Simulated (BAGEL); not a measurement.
# GeH4 (germane): levels of theory compared

Aim: a comparison of 3 runs (HF/3-21G, PBE0/def2-SVP, B3LYP/aug-cc-pVDZ) of GeH4 (germane). 

The results are computed with BAGEL 1.2.2.

2 further runs of the same task are left out: 1 that didn't finish, 1 set aside as unsound or not needed.

## (1) The structure to begin with

The species is GeH4 (5 atoms), meant as a singlet with charge 0. SMILES: `[GeH4]`. The coordinates come from a PBE0-D4/def2-TZVP relaxation.

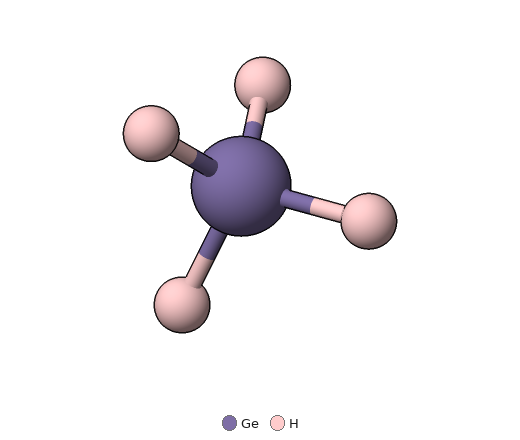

The structure, seen from a chosen angle (germanium purple, hydrogen pink).

## (2) A single-point energy at HF/3-21G (run 1)

The input, input.json:

```json
{ "bagel": [

{
  "title": "molecule",
  "basis": "3-21g",
  "df_basis": "qzvpp-jkfit",
  "geometry": [
    { "atom": "Ge", "xyz": [     0.00018897,     0.00018897,     0.00000000 ] },
    { "atom": "H", "xyz": [     2.16959456,    -1.42919987,     1.28614760 ] },
    { "atom": "H", "xyz": [    -2.34099272,    -0.05669178,     1.70869036 ] },
    { "atom": "H", "xyz": [    -0.62209784,    -1.26441575,    -2.53336684 ] },
    { "atom": "H", "xyz": [     0.79330703,     2.75030740,    -0.46128215 ] }
  ]
},

{
  "title": "hf",
  "df": false
},

{
  "title": "print",
  "file": "orbitals.molden",
  "orbitals": true
}

]}
```

Run with:

```bash
$ BAGEL_NUM_THREADS=1 BAGEL input.json > input.out
```

Output:

```text
* using 1 threads per process

  ===============================================================
  ===============================================================

  *** Geometry ***

  { "atom" : "Ge", "xyz" : [      0.000189,      0.000189,      0.000000 ] },
  { "atom" : "H", "xyz" : [      2.169595,     -1.429200,      1.286148 ] },
  { "atom" : "H", "xyz" : [     -2.340993,     -0.056692,      1.708690 ] },
  { "atom" : "H", "xyz" : [     -0.622098,     -1.264416,     -2.533367 ] },
  { "atom" : "H", "xyz" : [      0.793307,      2.750307,     -0.461282 ] },

  Number of auxiliary basis functions:      338

  Since a DF basis is specified, we compute 2- and 3-index integrals:
    o Being stored without compression. Storage requirement is 0.002 GB

  Number of basis functions:       30
  Number of electrons      :       36

    * METHOD: MOLECULE                             0.07

  *** RHF ***

  === Nuclear Repulsion ===
    45.4204242533

      * DIIS with orbital gradients will be used.

  === RHF iteration (3-21g) ===
      0      -2067.51797551          0.01185809           0.03
      1      -2067.61507594          0.00331372           0.03
      2      -2067.61944317          0.00052745           0.03
      3      -2067.61952447          0.00007292           0.03
      4      -2067.61952581          0.00001364           0.03
      5      -2067.61952589          0.00000318           0.03
      6      -2067.61952589          0.00000025           0.03
      7      -2067.61952589          0.00000006           0.03
      8      -2067.61952589          0.00000001           0.03
    * SCF iteration converged.

    * Permanent dipole moment:
           (   -0.000266,    -0.000190,     0.000037) a.u.

    * METHOD: HF                                   0.35

    * METHOD: PRINT                                0.00

  ===============================================================
```

It took 0.54 s on 1 thread of Arm Neoverse V1, shared host; peak memory 0.22 GiB.

## (3) A single-point energy at PBE0/def2-SVP (density fitting with qzvpp-jkfit) (run 2)

The input, input.json:

```json
{ "bagel" : [

{
  "title" : "molecule",
  "basis" : "svp",
  "df_basis" : "qzvpp-jkfit",
  "angstrom" : true,
  "geometry" : [
    { "atom" : "Ge", "xyz" : [       0.000100,       0.000100,       0.000000 ] },
    { "atom" : "H", "xyz" : [       1.148100,      -0.756300,       0.680600 ] },
    { "atom" : "H", "xyz" : [      -1.238800,      -0.030000,       0.904200 ] },
    { "atom" : "H", "xyz" : [      -0.329200,      -0.669100,      -1.340600 ] },
    { "atom" : "H", "xyz" : [       0.419800,       1.455400,      -0.244100 ] }
  ]
},

{
  "title" : "ks",
  "xc_func" : "pbe0"
},

{
  "title" : "print",
  "file" : "orbitals.molden",
  "orbitals" : true
}

]}
```

Run with:

```bash
$ BAGEL_NUM_THREADS=1 BAGEL input.json > input.out
```

Output:

```text
* using 1 threads per process

  ===============================================================
  ===============================================================

  *** Geometry ***

  { "atom" : "Ge", "xyz" : [      0.000189,      0.000189,      0.000000 ] },
  { "atom" : "H", "xyz" : [      2.169595,     -1.429200,      1.286148 ] },
  { "atom" : "H", "xyz" : [     -2.340993,     -0.056692,      1.708690 ] },
  { "atom" : "H", "xyz" : [     -0.622098,     -1.264416,     -2.533367 ] },
  { "atom" : "H", "xyz" : [      0.793307,      2.750307,     -0.461282 ] },

  Number of auxiliary basis functions:      338

  Since a DF basis is specified, we compute 2- and 3-index integrals:
    o Being stored without compression. Storage requirement is 0.007 GB

  Number of basis functions:       52
  Number of electrons      :       36

    * METHOD: MOLECULE                             0.09

  *** Kohn-Sham DFT ***

    * Removing 6153 points whose weight is below 1.00e-10
    * Grid points: 68377

  === Nuclear Repulsion ===
    45.4204241998

       - DIIS with orbital gradients will be used.

  === KS iteration (pbe0 / svp) ===
      0      -2046.58958893          0.13318376           0.12
      1      -1994.59721794          0.44286206           0.10
      2      -2055.43843905          0.15956464           0.08
      3      -2075.96753773          0.18632864           0.08
      4      -2078.28076987          0.07098789           0.08
      5      -2078.85100731          0.00455405           0.09
      6      -2078.85515676          0.00167453           0.08
      7      -2078.85549692          0.00019144           0.08
      8      -2078.85550348          0.00000667           0.08
      9      -2078.85550348          0.00000074           0.08
     10      -2078.85550348          0.00000012           0.08
     11      -2078.85550348          0.00000001           0.08
     12      -2078.85550348          0.00000000           0.08
    * SCF iteration converged.

    * Permanent dipole moment:
           (   -0.000177,    -0.000126,     0.000026) a.u.

    * METHOD: KS                                   1.34

    * METHOD: PRINT                                0.01

  ===============================================================
```

Wall time 1.6 s (1 thread of Arm Neoverse V1, shared host); peak memory 0.22 GiB.

## (4) A single-point energy at B3LYP/aug-cc-pVDZ (density fitting with qzvpp-jkfit) (run 3)

The input, calc.json:

```json
{ "bagel" : [

{
  "title" : "molecule",
  "basis" : "aug-cc-pvdz.json",
  "df_basis" : "qzvpp-jkfit",
  "angstrom" : true,
  "geometry" : [
    { "atom" : "Ge", "xyz" : [       0.000100,       0.000100,       0.000000 ] },
    { "atom" : "H", "xyz" : [       1.148100,      -0.756300,       0.680600 ] },
    { "atom" : "H", "xyz" : [      -1.238800,      -0.030000,       0.904200 ] },
    { "atom" : "H", "xyz" : [      -0.329200,      -0.669100,      -1.340600 ] },
    { "atom" : "H", "xyz" : [       0.419800,       1.455400,      -0.244100 ] }
  ]
},

{
  "title" : "ks",
  "xc_func" : "b3lyp"
},

{
  "title" : "print",
  "file" : "orbitals.molden",
  "orbitals" : true
}

]}
```

The basis set aug-cc-pVDZ is read from a file made from the Basis Set Exchange's data (not shown).

Run with:

```bash
$ BAGEL_NUM_THREADS=1 BAGEL calc.json > calc.out
```

Output:

```text
* using 1 threads per process

  ===============================================================
  ===============================================================

  *** Geometry ***

  { "atom" : "Ge", "xyz" : [      0.000189,      0.000189,      0.000000 ] },
  { "atom" : "H", "xyz" : [      2.169595,     -1.429200,      1.286148 ] },
  { "atom" : "H", "xyz" : [     -2.340993,     -0.056692,      1.708690 ] },
  { "atom" : "H", "xyz" : [     -0.622098,     -1.264416,     -2.533367 ] },
  { "atom" : "H", "xyz" : [      0.793307,      2.750307,     -0.461282 ] },

  Number of auxiliary basis functions:      338

  Since a DF basis is specified, we compute 2- and 3-index integrals:
    o Being stored without compression. Storage requirement is 0.014 GB

  Number of basis functions:       72
  Number of electrons      :       36

    * METHOD: MOLECULE                             0.11

  *** Kohn-Sham DFT ***

    * Removing 6153 points whose weight is below 1.00e-10
    * Grid points: 68377

  === Nuclear Repulsion ===
    45.4204241998

       - DIIS with orbital gradients will be used.

  === KS iteration (b3lyp / aug-cc-pvdz.json) ===
      0      -2071.04323836          0.04442190           0.17
      1      -2003.79098289          0.27639484           0.16
      2      -2072.51713742          0.04459584           0.16
      3      -2019.30903455          0.35986660           0.16
      4      -2016.22339568          0.34067074           0.16
      5      -2014.99996861          0.33230084           0.16
      6      -2054.83689584          0.37543104           0.16
      7      -2075.73964185          0.15843332           0.16
      8      -2079.12371707          0.02498723           0.16
      9      -2079.40293878          0.00213055           0.16
     10      -2079.40538117          0.00113243           0.16
     11      -2079.40590876          0.00008015           0.16
     12      -2079.40591016          0.00002933           0.16
     13      -2079.40591041          0.00000146           0.16
     14      -2079.40591041          0.00000018           0.16
     15      -2079.40591041          0.00000001           0.16
    * SCF iteration converged.

    * Permanent dipole moment:
           (   -0.000179,    -0.000122,     0.000021) a.u.

    * METHOD: KS                                   2.78

    * METHOD: PRINT                                0.01

  ===============================================================
```

Run time: 3 s. Hardware: 1 thread of Arm Neoverse V1, shared host; peak memory 0.25 GiB.

## (5) All runs side by side

```
run                                                 level  integral approximation   energy (Eh)  dipole moment (D)  HOMO energy (eV)  LUMO energy (eV)  wall time
  1                                              HF/3-21G                    none  -2067.619526               0.00            -12.80              4.93     0.54 s
  2      PBE0/def2-SVP (density fitting with qzvpp-jkfit)             qzvpp-jkfit  -2078.855503               0.00             -9.63              1.57      1.6 s
  3  B3LYP/aug-cc-pVDZ (density fitting with qzvpp-jkfit)             qzvpp-jkfit  -2079.405910               0.00             -9.44             -0.41        3 s
```

## (6) Results

```
            quantity           value
 run 3: total energy  -2079.40591 Eh
run 3: dipole moment          0.00 D
  run 3: HOMO energy        -9.44 eV
  run 3: LUMO energy        -0.41 eV
run 3: HOMO–LUMO gap         9.02 eV
```

**Reading.** The HOMO–LUMO gap runs from 9.02 eV (B3LYP/aug-cc-pVDZ) to 17.73 eV (HF/3-21G). The two ends differ in method and basis. Totals of different functionals can't be ranked against each other. All runs together took 5.1 s, the longest 3 s.
